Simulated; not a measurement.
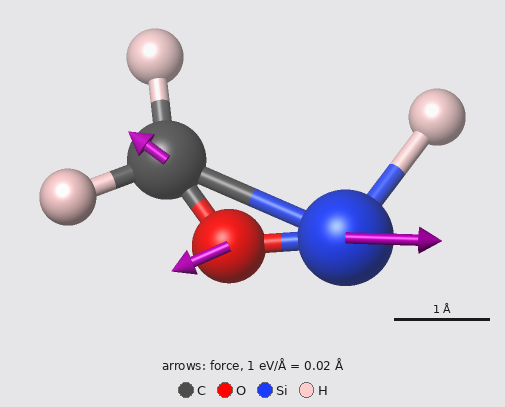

Starting geometry of CH₃OSi (charge −1) with the computed forces as purple arrows. Style: ball-and-stick. Shown at a tilt.

All numbers below come from RKS PBE-D4/def2-SVPD.

The input:
```yaml
crystal:
  periodic: [false, false, false]
  atoms:
    - {symbol: C, position_ang: [-0.007116, -0.281671, -0.652296]}
    - {symbol: O, position_ang: [-0.819171, 0.171815, 0.000211]}
    - {symbol: Si, position_ang: [-0.559709, 0.740860, 1.063215]}
    - {symbol: H, position_ang: [-0.559004, -0.475952, -1.630335]}
    - {symbol: H, position_ang: [1.074097, -0.747956, -0.750319]}
    - {symbol: H, position_ang: [0.870904, 0.592904, 1.969524]}
basis:
  gaussian: {orbitals: def2-SVPD}
total_charge: -1
hamiltonian: {xc: pbe, dispersion: d4}
relax: {f_tol: 0.03, max_steps: 250}
```

Launched with:
```bash
dft run in.yaml --threads 2 --pin off --events-out ev --progress --plain --max-ram 4352MiB
```

What follows when this structure is relaxed?

It isn't relaxed: the largest force vector, on Si3, is 51.07 eV/Å. The final displacements follow the starting forces only in part (cosine between the two patterns 0.61). The atom that moves furthest after the best rigid fit is Si3 (0.56 Å). Largest moves by element: Si 0.56 Å, C 0.36 Å, H 0.34 Å, O 0.17 Å. Some distances before and after: C1–Si3 2.072 → 2.908 Å, O2–Si3 1.233 → 1.727 Å, C1–O2 1.136 → 1.349 Å, Si3–H6 1.700 → 1.592 Å. Among the angles between lasting bonds that change: O2–C1–H5 149.2° → 115.8°, O2–Si3–H6 126.6° → 96.9°, C1–O2–Si3 121.9° → 141.6°. After 8 geometry steps the energy has fallen by 11.850 eV. Largest force component: 45 eV/Å at the start, 0.0029 eV/Å at the end. Cost: 9.5 s on 2 threads of Arm Neoverse V2 (shared host).
